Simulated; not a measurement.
**Run report: BH2F3, molecular dynamics (part 1 of 5)**

BH2F3, computed with RKS PBE0-D4/def2-SVP.

It belongs to a series of runs on one base structure; here: dynamics from the highest image of the converged band. Figures and captions count atoms from 1; the log counts them from 0 in places.

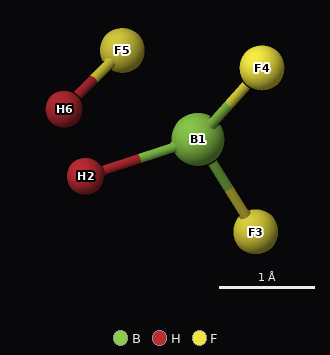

Fig. 1: The structure as given in the input (ball-and-stick view, seen at a tilt; atoms are numbered from 1 in the order of the input). Bond lengths as drawn: B–F 1.32 Å, B–H 1.34 Å and F–H 1.14 Å.

Input:
```yaml
crystal:
  periodic: [false, false, false]
  atoms:
    - { symbol: B, position_ang: [0.011021, -0.180257, 0.058432] }
    - { symbol: H, position_ang: [0.013895, 0.193237, 1.346656] }
    - { symbol: F, position_ang: [1.14958, 0.113321, -0.54915] }
    - { symbol: F, position_ang: [-1.147184, 0.069502, -0.531345] }
    - { symbol: F, position_ang: [0.043962, -1.705112, 0.555206] }
    - { symbol: H, position_ang: [0.034627, -0.893292, 1.3506] }
basis:
  gaussian: { orbitals: def2-SVP }
hamiltonian:
  xc: pbe0
  dispersion: d4
md:
  timestep: 0.5
  n_steps: 200
  ensemble: nve
  temperature: 300.0
  initial_velocities: maxwell_boltzmann
  seed: 4418
```

Run as:
```bash
dft run input.yaml --threads 1 --pin off --max-ram 2048MiB --backend cpu --events-out ev --progress --plain --runs-dir out
```

What the program printed:
```
Engine: dft, aarch64-unknown-linux-gnu
Functional definition: PBE0
  parameter a = 0.25
  parameter kappa = 0.804
  parameter beta = 0.06672455060314922
  exchange = (1 - a)*pbe_x(kappa = kappa, mu = beta*pi^2/3) + a*exact_x
  correlation = pbe_c(beta = beta)
694 factors; integrals over basis functions are off by at most 4.6e-4 eV
mean field evaluation 1: about -8844.1323 eV, gradient 3.7e1 eV
mean field evaluation 2: about -8842.6677 eV, gradient 4.9e1 eV
mean field evaluation 4: about -8846.0773 eV, gradient 1.1e0 eV
mean field evaluation 8: about -8846.1228 eV, gradient 5.0e-3 eV
mean field -8846.12280959 eV, -325.0890171352 hartree, gradient 5.4e-5 eV, S^2 0.000000; 0 other end points of the search recorded, 0 dependent functions left out
the calculation of the forces begins
reference -8846.12282831 eV, -325.0890178229 hartree; 17, 17 occupied and 49, 49 virtual orbitals, 694 factors
md step     0: t =     0.00 fs  T =   300.0 K  F+E_penalty+E_count = -8846.17104525 eV  E_kin = 0.155112 eV  conserved = -8846.01593325 eV  (23 SCF iters)
these checks for a lower state are left out or cut short: starts, cluster_reference, orbital_swaps, neighbouring_geometries, increment
694 factors; integrals over basis functions are off by at most 4.6e-4 eV
mean field evaluation 16: about -8846.1199 eV, gradient 2.8e-1 eV
mean field -8846.12001202 eV, -325.0889143263 hartree, gradient 9.2e-6 eV, S^2 0.000000; 0 other end points of the search recorded, 0 dependent functions left out
the calculation of the forces begins
reference -8846.12003074 eV, -325.0889150141 hartree; 17, 17 occupied and 49, 49 virtual orbitals, 694 factors
md step     1: t =     0.50 fs  T =   294.8 K  F+E_penalty+E_count = -8846.16831608 eV  E_kin = 0.152421 eV  conserved = -8846.01589492 eV  (30 SCF iters)
[... from here on the SCF iterations and repeated set-up lines of each step are left out, up to the last step ...]
md step     2: t =     1.00 fs  T =   280.2 K  F+E_penalty+E_count = -8846.16066857 eV  E_kin = 0.144862 eV  conserved = -8846.01580683 eV  (30 SCF iters)
md step     3: t =     1.50 fs  T =   258.7 K  F+E_penalty+E_count = -8846.14945714 eV  E_kin = 0.133771 eV  conserved = -8846.01568576 eV  (30 SCF iters)
md step     4: t =     2.00 fs  T =   234.1 K  F+E_penalty+E_count = -8846.13656951 eV  E_kin = 0.121020 eV  conserved = -8846.01554997 eV  (30 SCF iters)
md step     5: t =     2.50 fs  T =   210.3 K  F+E_penalty+E_count = -8846.12413919 eV  E_kin = 0.108723 eV  conserved = -8846.01541634 eV  (29 SCF iters)
md step     6: t =     3.00 fs  T =   191.4 K  F+E_penalty+E_count = -8846.11428054 eV  E_kin = 0.098983 eV  conserved = -8846.01529716 eV  (30 SCF iters)
md step     7: t =     3.50 fs  T =   181.2 K  F+E_penalty+E_count = -8846.10888635 eV  E_kin = 0.093686 eV  conserved = -8846.01520031 eV  (30 SCF iters)
md step     8: t =     4.00 fs  T =   182.5 K  F+E_penalty+E_count = -8846.10949828 eV  E_kin = 0.094369 eV  conserved = -8846.01512907 eV  (30 SCF iters)
md step     9: t =     4.50 fs  T =   197.6 K  F+E_penalty+E_count = -8846.11724696 eV  E_kin = 0.102163 eV  conserved = -8846.01508438 eV  (29 SCF iters)
md step    10: t =     5.00 fs  T =   227.8 K  F+E_penalty+E_count = -8846.13283928 eV  E_kin = 0.117774 eV  conserved = -8846.01506561 eV  (30 SCF iters)
md step    11: t =     5.50 fs  T =   273.7 K  F+E_penalty+E_count = -8846.15656816 eV  E_kin = 0.141493 eV  conserved = -8846.01507554 eV  (30 SCF iters)
md step    12: t =     6.00 fs  T =   334.9 K  F+E_penalty+E_count = -8846.18829426 eV  E_kin = 0.173171 eV  conserved = -8846.01512346 eV  (29 SCF iters)
md step    13: t =     6.50 fs  T =   410.3 K  F+E_penalty+E_count = -8846.22734758 eV  E_kin = 0.212119 eV  conserved = -8846.01522859 eV  (29 SCF iters)
md step    14: t =     7.00 fs  T =   496.9 K  F+E_penalty+E_count = -8846.27231068 eV  E_kin = 0.256892 eV  conserved = -8846.01541916 eV  (29 SCF iters, 3 dispersion substeps)
md step    15: t =     7.50 fs  T =   589.9 K  F+E_penalty+E_count = -8846.32074793 eV  E_kin = 0.305011 eV  conserved = -8846.01573714 eV  (26 SCF iters, 3 dispersion substeps)
md step    16: t =     8.00 fs  T =   682.0 K  F+E_penalty+E_count = -8846.36880706 eV  E_kin = 0.352603 eV  conserved = -8846.01620397 eV  (29 SCF iters, 3 dispersion substeps)
md step    17: t =     8.50 fs  T =   762.5 K  F+E_penalty+E_count = -8846.41096471 eV  E_kin = 0.394237 eV  conserved = -8846.01672815 eV  (29 SCF iters, 3 dispersion substeps)
md step    18: t =     9.00 fs  T =   821.7 K  F+E_penalty+E_count = -8846.44182947 eV  E_kin = 0.424833 eV  conserved = -8846.01699606 eV  (29 SCF iters, 3 dispersion substeps)
md step    19: t =     9.50 fs  T =   859.9 K  F+E_penalty+E_count = -8846.46112179 eV  E_kin = 0.444620 eV  conserved = -8846.01650216 eV  (29 SCF iters, 3 dispersion substeps)
md step    20: t =    10.00 fs  T =   900.1 K  F+E_penalty+E_count = -8846.48041606 eV  E_kin = 0.465368 eV  conserved = -8846.01504810 eV  (28 SCF iters, 3 dispersion substeps)
md step    21: t =    10.50 fs  T =   987.6 K  F+E_penalty+E_count = -8846.52419268 eV  E_kin = 0.510629 eV  conserved = -8846.01356395 eV  (28 SCF iters, 3 dispersion substeps)
md step    22: t =    11.00 fs  T =  1163.0 K  F+E_penalty+E_count = -8846.61501775 eV  E_kin = 0.601327 eV  conserved = -8846.01369081 eV  (29 SCF iters, 3 dispersion substeps)
md step    23: t =    11.50 fs  T =  1421.7 K  F+E_penalty+E_count = -8846.75070915 eV  E_kin = 0.735055 eV  conserved = -8846.01565456 eV  (29 SCF iters, 3 dispersion substeps)
md step    24: t =    12.00 fs  T =  1709.8 K  F+E_penalty+E_count = -8846.90178995 eV  E_kin = 0.884011 eV  conserved = -8846.01777873 eV  (28 SCF iters, 3 dispersion substeps)
md step    25: t =    12.50 fs  T =  1966.2 K  F+E_penalty+E_count = -8847.03521722 eV  E_kin = 1.016595 eV  conserved = -8846.01862230 eV  (29 SCF iters, 3 dispersion substeps)
md step    26: t =    13.00 fs  T =  2162.4 K  F+E_penalty+E_count = -8847.13618898 eV  E_kin = 1.118029 eV  conserved = -8846.01815968 eV  (28 SCF iters, 3 dispersion substeps)
md step    27: t =    13.50 fs  T =  2307.4 K  F+E_penalty+E_count = -8847.21009946 eV  E_kin = 1.192994 eV  conserved = -8846.01710569 eV  (29 SCF iters, 3 dispersion substeps)
md step    28: t =    14.00 fs  T =  2429.4 K  F+E_penalty+E_count = -8847.27224114 eV  E_kin = 1.256074 eV  conserved = -8846.01616717 eV  (28 SCF iters, 3 dispersion substeps)
md step    29: t =    14.50 fs  T =  2553.8 K  F+E_penalty+E_count = -8847.33596042 eV  E_kin = 1.320402 eV  conserved = -8846.01555863 eV  (28 SCF iters, 3 dispersion substeps)
md step    30: t =    15.00 fs  T =  2697.0 K  F+E_penalty+E_count = -8847.40984122 eV  E_kin = 1.394443 eV  conserved = -8846.01539867 eV  (28 SCF iters, 3 dispersion substeps)
md step    31: t =    15.50 fs  T =  2864.0 K  F+E_penalty+E_count = -8847.49664260 eV  E_kin = 1.480809 eV  conserved = -8846.01583362 eV  (28 SCF iters, 3 dispersion substeps)
md step    32: t =    16.00 fs  T =  3043.7 K  F+E_penalty+E_count = -8847.59053350 eV  E_kin = 1.573704 eV  conserved = -8846.01682915 eV  (28 SCF iters, 3 dispersion substeps)
md step    33: t =    16.50 fs  T =  3209.3 K  F+E_penalty+E_count = -8847.67774823 eV  E_kin = 1.659319 eV  conserved = -8846.01842958 eV  (28 SCF iters, 3 dispersion substeps)
md step    34: t =    17.00 fs  T =  3316.8 K  F+E_penalty+E_count = -8847.73496553 eV  E_kin = 1.714910 eV  conserved = -8846.02005528 eV  (24 SCF iters, 3 dispersion substeps)
md step    35: t =    17.50 fs  T =  3325.9 K  F+E_penalty+E_count = -8847.73995957 eV  E_kin = 1.719637 eV  conserved = -8846.02032235 eV  (28 SCF iters, 3 dispersion substeps)
md step    36: t =    18.00 fs  T =  3240.7 K  F+E_penalty+E_count = -8847.69357382 eV  E_kin = 1.675586 eV  conserved = -8846.01798830 eV  (28 SCF iters, 3 dispersion substeps)
md step    37: t =    18.50 fs  T =  3133.7 K  F+E_penalty+E_count = -8847.63466140 eV  E_kin = 1.620255 eV  conserved = -8846.01440670 eV  (28 SCF iters, 3 dispersion substeps)
md step    38: t =    19.00 fs  T =  3100.3 K  F+E_penalty+E_count = -8847.61655008 eV  E_kin = 1.602955 eV  conserved = -8846.01359464 eV  (29 SCF iters, 3 dispersion substeps)
md step    39: t =    19.50 fs  T =  3162.0 K  F+E_penalty+E_count = -8847.65123198 eV  E_kin = 1.634855 eV  conserved = -8846.01637676 eV  (28 SCF iters, 3 dispersion substeps)
md step    40: t =    20.00 fs  T =  3248.3 K  F+E_penalty+E_count = -8847.69847231 eV  E_kin = 1.679498 eV  conserved = -8846.01897458 eV  (28 SCF iters, 3 dispersion substeps)
md step    41: t =    20.50 fs  T =  3284.3 K  F+E_penalty+E_count = -8847.71720046 eV  E_kin = 1.698131 eV  conserved = -8846.01906976 eV  (28 SCF iters, 3 dispersion substeps)
md step    42: t =    21.00 fs  T =  3257.2 K  F+E_penalty+E_count = -8847.70162055 eV  E_kin = 1.684121 eV  conserved = -8846.01750001 eV  (28 SCF iters, 3 dispersion substeps)
md step    43: t =    21.50 fs  T =  3205.2 K  F+E_penalty+E_count = -8847.67298877 eV  E_kin = 1.657211 eV  conserved = -8846.01577821 eV  (28 SCF iters, 3 dispersion substeps)
md step    44: t =    22.00 fs  T =  3176.4 K  F+E_penalty+E_count = -8847.65706285 eV  E_kin = 1.642343 eV  conserved = -8846.01471970 eV  (28 SCF iters, 3 dispersion substeps)
md step    45: t =    22.50 fs  T =  3201.1 K  F+E_penalty+E_count = -8847.66948991 eV  E_kin = 1.655116 eV  conserved = -8846.01437416 eV  (28 SCF iters, 3 dispersion substeps)
md step    46: t =    23.00 fs  T =  3288.6 K  F+E_penalty+E_count = -8847.71507943 eV  E_kin = 1.700351 eV  conserved = -8846.01472837 eV  (29 SCF iters, 3 dispersion substeps)
md step    47: t =    23.50 fs  T =  3428.3 K  F+E_penalty+E_count = -8847.78832085 eV  E_kin = 1.772594 eV  conserved = -8846.01572722 eV  (28 SCF iters, 3 dispersion substeps)
md step    48: t =    24.00 fs  T =  3591.4 K  F+E_penalty+E_count = -8847.87419369 eV  E_kin = 1.856873 eV  conserved = -8846.01732049 eV  (28 SCF iters, 3 dispersion substeps)
md step    49: t =    24.50 fs  T =  3731.1 K  F+E_penalty+E_count = -8847.94840668 eV  E_kin = 1.929109 eV  conserved = -8846.01929813 eV  (27 SCF iters, 3 dispersion substeps)
md step    50: t =    25.00 fs  T =  3791.8 K  F+E_penalty+E_count = -8847.98116759 eV  E_kin = 1.960511 eV  conserved = -8846.02065692 eV  (28 SCF iters, 3 dispersion substeps)
md step    51: t =    25.50 fs  T =  3741.8 K  F+E_penalty+E_count = -8847.95454241 eV  E_kin = 1.934659 eV  conserved = -8846.01988333 eV  (29 SCF iters, 3 dispersion substeps)
md step    52: t =    26.00 fs  T =  3611.7 K  F+E_penalty+E_count = -8847.88405967 eV  E_kin = 1.867418 eV  conserved = -8846.01664206 eV  (23 SCF iters, 3 dispersion substeps)
md step    53: t =    26.50 fs  T =  3491.7 K  F+E_penalty+E_count = -8847.81928447 eV  E_kin = 1.805337 eV  conserved = -8846.01394748 eV  (28 SCF iters, 3 dispersion substeps)
md step    54: t =    27.00 fs  T =  3450.0 K  F+E_penalty+E_count = -8847.79895045 eV  E_kin = 1.783808 eV  conserved = -8846.01514252 eV  (28 SCF iters, 3 dispersion substeps)
md step    55: t =    27.50 fs  T =  3457.4 K  F+E_penalty+E_count = -8847.80600047 eV  E_kin = 1.787603 eV  conserved = -8846.01839709 eV  (29 SCF iters, 3 dispersion substeps)
md step    56: t =    28.00 fs  T =  3427.0 K  F+E_penalty+E_count = -8847.79181015 eV  E_kin = 1.771902 eV  conserved = -8846.01990849 eV  (29 SCF iters, 3 dispersion substeps)
md step    57: t =    28.50 fs  T =  3309.2 K  F+E_penalty+E_count = -8847.72999404 eV  E_kin = 1.710991 eV  conserved = -8846.01900263 eV  (28 SCF iters, 3 dispersion substeps)
md step    58: t =    29.00 fs  T =  3120.4 K  F+E_penalty+E_count = -8847.63043588 eV  E_kin = 1.613350 eV  conserved = -8846.01708608 eV  (29 SCF iters, 3 dispersion substeps)
md step    59: t =    29.50 fs  T =  2911.8 K  F+E_penalty+E_count = -8847.52089421 eV  E_kin = 1.505504 eV  conserved = -8846.01539062 eV  (29 SCF iters, 3 dispersion substeps)
md step    60: t =    30.00 fs  T =  2732.3 K  F+E_penalty+E_count = -8847.42706777 eV  E_kin = 1.412722 eV  conserved = -8846.01434560 eV  (28 SCF iters, 3 dispersion substeps)
md step    61: t =    30.50 fs  T =  2612.5 K  F+E_penalty+E_count = -8847.36475758 eV  E_kin = 1.350789 eV  conserved = -8846.01396900 eV  (28 SCF iters, 3 dispersion substeps)
md step    62: t =    31.00 fs  T =  2563.7 K  F+E_penalty+E_count = -8847.33981371 eV  E_kin = 1.325519 eV  conserved = -8846.01429439 eV  (29 SCF iters, 3 dispersion substeps)
md step    63: t =    31.50 fs  T =  2576.4 K  F+E_penalty+E_count = -8847.34740041 eV  E_kin = 1.332108 eV  conserved = -8846.01529287 eV  (29 SCF iters, 3 dispersion substeps)
md step    64: t =    32.00 fs  T =  2621.7 K  F+E_penalty+E_count = -8847.37243076 eV  E_kin = 1.355507 eV  conserved = -8846.01692334 eV  (29 SCF iters, 3 dispersion substeps)
md step    65: t =    32.50 fs  T =  2652.8 K  F+E_penalty+E_count = -8847.39022768 eV  E_kin = 1.371622 eV  conserved = -8846.01860611 eV  (28 SCF iters, 3 dispersion substeps)
md step    66: t =    33.00 fs  T =  2626.5 K  F+E_penalty+E_count = -8847.37701627 eV  E_kin = 1.358011 eV  conserved = -8846.01900561 eV  (29 SCF iters, 3 dispersion substeps)
md step    67: t =    33.50 fs  T =  2541.3 K  F+E_penalty+E_count = -8847.33082537 eV  E_kin = 1.313947 eV  conserved = -8846.01687882 eV  (29 SCF iters, 3 dispersion substeps)
md step    68: t =    34.00 fs  T =  2462.4 K  F+E_penalty+E_count = -8847.28668765 eV  E_kin = 1.273163 eV  conserved = -8846.01352496 eV  (29 SCF iters, 3 dispersion substeps)
md step    69: t =    34.50 fs  T =  2477.6 K  F+E_penalty+E_count = -8847.29397374 eV  E_kin = 1.281028 eV  conserved = -8846.01294598 eV  (25 SCF iters, 3 dispersion substeps)
md step    70: t =    35.00 fs  T =  2600.8 K  F+E_penalty+E_count = -8847.36077471 eV  E_kin = 1.344732 eV  conserved = -8846.01604318 eV  (29 SCF iters, 3 dispersion substeps)
md step    71: t =    35.50 fs  T =  2752.1 K  F+E_penalty+E_count = -8847.44199175 eV  E_kin = 1.422954 eV  conserved = -8846.01903819 eV  (29 SCF iters, 3 dispersion substeps)
md step    72: t =    36.00 fs  T =  2845.3 K  F+E_penalty+E_count = -8847.49062193 eV  E_kin = 1.471123 eV  conserved = -8846.01949898 eV  (28 SCF iters, 3 dispersion substeps)
md step    73: t =    36.50 fs  T =  2856.9 K  F+E_penalty+E_count = -8847.49531862 eV  E_kin = 1.477151 eV  conserved = -8846.01816767 eV  (28 SCF iters, 3 dispersion substeps)
md step    74: t =    37.00 fs  T =  2817.9 K  F+E_penalty+E_count = -8847.47349319 eV  E_kin = 1.456986 eV  conserved = -8846.01650724 eV  (29 SCF iters, 3 dispersion substeps)
md step    75: t =    37.50 fs  T =  2774.5 K  F+E_penalty+E_count = -8847.44987031 eV  E_kin = 1.434548 eV  conserved = -8846.01532264 eV  (28 SCF iters, 3 dispersion substeps)
md step    76: t =    38.00 fs  T =  2761.6 K  F+E_penalty+E_count = -8847.44262937 eV  E_kin = 1.427853 eV  conserved = -8846.01477663 eV  (28 SCF iters, 3 dispersion substeps)
md step    77: t =    38.50 fs  T =  2795.6 K  F+E_penalty+E_count = -8847.46030631 eV  E_kin = 1.445415 eV  conserved = -8846.01489143 eV  (28 SCF iters, 3 dispersion substeps)
md step    78: t =    39.00 fs  T =  2873.3 K  F+E_penalty+E_count = -8847.50126392 eV  E_kin = 1.485605 eV  conserved = -8846.01565871 eV  (29 SCF iters, 3 dispersion substeps)
md step    79: t =    39.50 fs  T =  2972.2 K  F+E_penalty+E_count = -8847.55380528 eV  E_kin = 1.536761 eV  conserved = -8846.01704465 eV  (28 SCF iters, 3 dispersion substeps)
md step    80: t =    40.00 fs  T =  3052.2 K  F+E_penalty+E_count = -8847.59684829 eV  E_kin = 1.578113 eV  conserved = -8846.01873566 eV  (29 SCF iters, 3 dispersion substeps)
md step    81: t =    40.50 fs  T =  3067.7 K  F+E_penalty+E_count = -8847.60583602 eV  E_kin = 1.586136 eV  conserved = -8846.01969991 eV  (29 SCF iters, 3 dispersion substeps)
md step    82: t =    41.00 fs  T =  3000.3 K  F+E_penalty+E_count = -8847.56975320 eV  E_kin = 1.551297 eV  conserved = -8846.01845574 eV  (29 SCF iters, 3 dispersion substeps)
md step    83: t =    41.50 fs  T =  2894.6 K  F+E_penalty+E_count = -8847.51161110 eV  E_kin = 1.496645 eV  conserved = -8846.01496592 eV  (29 SCF iters, 3 dispersion substeps)
md step    84: t =    42.00 fs  T =  2847.0 K  F+E_penalty+E_count = -8847.48459745 eV  E_kin = 1.472013 eV  conserved = -8846.01258488 eV  (29 SCF iters, 3 dispersion substeps)
md step    85: t =    42.50 fs  T =  2918.1 K  F+E_penalty+E_count = -8847.52308053 eV  E_kin = 1.508792 eV  conserved = -8846.01428868 eV  (29 SCF iters, 3 dispersion substeps)
md step    86: t =    43.00 fs  T =  3065.7 K  F+E_penalty+E_count = -8847.60278138 eV  E_kin = 1.585085 eV  conserved = -8846.01769659 eV  (28 SCF iters, 3 dispersion substeps)
md step    87: t =    43.50 fs  T =  3197.5 K  F+E_penalty+E_count = -8847.67241938 eV  E_kin = 1.653243 eV  conserved = -8846.01917684 eV  (24 SCF iters, 3 dispersion substeps)
md step    88: t =    44.00 fs  T =  3263.5 K  F+E_penalty+E_count = -8847.70577387 eV  E_kin = 1.687377 eV  conserved = -8846.01839730 eV  (28 SCF iters, 3 dispersion substeps)
md step    89: t =    44.50 fs  T =  3276.4 K  F+E_penalty+E_count = -8847.71084021 eV  E_kin = 1.694036 eV  conserved = -8846.01680438 eV  (29 SCF iters, 3 dispersion substeps)
md step    90: t =    45.00 fs  T =  3278.1 K  F+E_penalty+E_count = -8847.71040565 eV  E_kin = 1.694902 eV  conserved = -8846.01550332 eV  (28 SCF iters, 3 dispersion substeps)
md step    91: t =    45.50 fs  T =  3306.2 K  F+E_penalty+E_count = -8847.72428973 eV  E_kin = 1.709426 eV  conserved = -8846.01486339 eV  (28 SCF iters, 3 dispersion substeps)
md step    92: t =    46.00 fs  T =  3379.9 K  F+E_penalty+E_count = -8847.76244700 eV  E_kin = 1.747539 eV  conserved = -8846.01490807 eV  (28 SCF iters, 3 dispersion substeps)
md step    93: t =    46.50 fs  T =  3497.9 K  F+E_penalty+E_count = -8847.82420076 eV  E_kin = 1.808579 eV  conserved = -8846.01562205 eV  (27 SCF iters, 3 dispersion substeps)
md step    94: t =    47.00 fs  T =  3638.7 K  F+E_penalty+E_count = -8847.89833716 eV  E_kin = 1.881367 eV  conserved = -8846.01696981 eV  (27 SCF iters, 3 dispersion substeps)
md step    95: t =    47.50 fs  T =  3762.0 K  F+E_penalty+E_count = -8847.96389094 eV  E_kin = 1.945109 eV  conserved = -8846.01878214 eV  (27 SCF iters, 3 dispersion substeps)
md step    96: t =    48.00 fs  T =  3816.4 K  F+E_penalty+E_count = -8847.99356100 eV  E_kin = 1.973245 eV  conserved = -8846.02031583 eV  (27 SCF iters, 3 dispersion substeps)
md step    97: t =    48.50 fs  T =  3764.5 K  F+E_penalty+E_count = -8847.96654380 eV  E_kin = 1.946400 eV  conserved = -8846.02014354 eV  (28 SCF iters, 3 dispersion substeps)
md step    98: t =    49.00 fs  T =  3621.3 K  F+E_penalty+E_count = -8847.88970553 eV  E_kin = 1.872363 eV  conserved = -8846.01734216 eV  (28 SCF iters, 3 dispersion substeps)
md step    99: t =    49.50 fs  T =  3468.5 K  F+E_penalty+E_count = -8847.80739132 eV  E_kin = 1.793364 eV  conserved = -8846.01402744 eV  (29 SCF iters, 3 dispersion substeps)
md step   100: t =    50.00 fs  T =  3392.0 K  F+E_penalty+E_count = -8847.76793345 eV  E_kin = 1.753781 eV  conserved = -8846.01415290 eV  (29 SCF iters, 3 dispersion substeps)
md step   101: t =    50.50 fs  T =  3389.1 K  F+E_penalty+E_count = -8847.76965739 eV  E_kin = 1.752293 eV  conserved = -8846.01736458 eV  (29 SCF iters, 3 dispersion substeps)
md step   102: t =    51.00 fs  T =  3376.7 K  F+E_penalty+E_count = -8847.76554159 eV  E_kin = 1.745903 eV  conserved = -8846.01963896 eV  (28 SCF iters, 3 dispersion substeps)
md step   103: t =    51.50 fs  T =  3286.6 K  F+E_penalty+E_count = -8847.71864829 eV  E_kin = 1.699314 eV  conserved = -8846.01933477 eV  (29 SCF iters, 3 dispersion substeps)
md step   104: t =    52.00 fs  T =  3117.3 K  F+E_penalty+E_count = -8847.62933266 eV  E_kin = 1.611748 eV  conserved = -8846.01758417 eV  (29 SCF iters, 3 dispersion substeps)
md step   105: t =    52.50 fs  T =  2913.1 K  F+E_penalty+E_count = -8847.52192936 eV  E_kin = 1.506166 eV  conserved = -8846.01576291 eV  (25 SCF iters, 3 dispersion substeps)
md step   106: t =    53.00 fs  T =  2726.0 K  F+E_penalty+E_count = -8847.42396324 eV  E_kin = 1.409440 eV  conserved = -8846.01452336 eV  (29 SCF iters, 3 dispersion substeps)
md step   107: t =    53.50 fs  T =  2593.1 K  F+E_penalty+E_count = -8847.35473644 eV  E_kin = 1.340739 eV  conserved = -8846.01399787 eV  (29 SCF iters, 3 dispersion substeps)
```

Run time: the PBE0-D4/def2-SVP dynamics run behind this (6 atoms in its input) took 5.3 min on one thread of Arm Neoverse V1, with a peak memory of 0.12 GiB. The host was shared, and the program was a development build.
